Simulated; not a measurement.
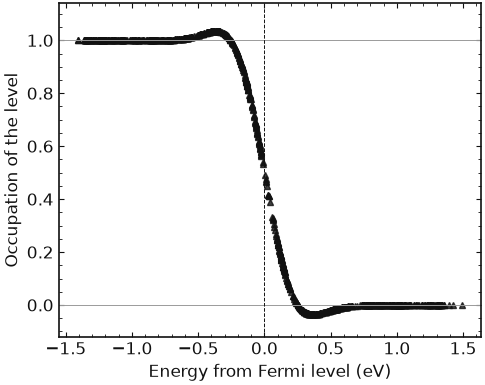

Occupations of the one-electron levels of the k mesh against their energy, from a run on Hf, space group Imma, 2 atoms in the cell, with the program.

Which smearing scheme was used (Fermi-Dirac, Gaussian, Methfessel-Paxton or cold), and about what width?

Methfessel-Paxton smearing with a width of 0.3 eV. The occupations overshoot on both sides, up to 1.035 below the Fermi level and down to −0.035 above it; for the first-order scheme these extremes (±0.035) lie 1.22 widths, here 0.37 eV, from the Fermi level.

Is that width safe?

It is wide: energies, forces and moments pick up smearing errors, and small gaps get partly filled, so it should be reduced or extrapolated to zero width.

Cost: the run behind this (2 atoms in its input) took 55 s (wall time) on one thread of Arm Neoverse V2, with a peak memory of 1.1 GiB. The host was shared, so the time is rough. The program was a development build.
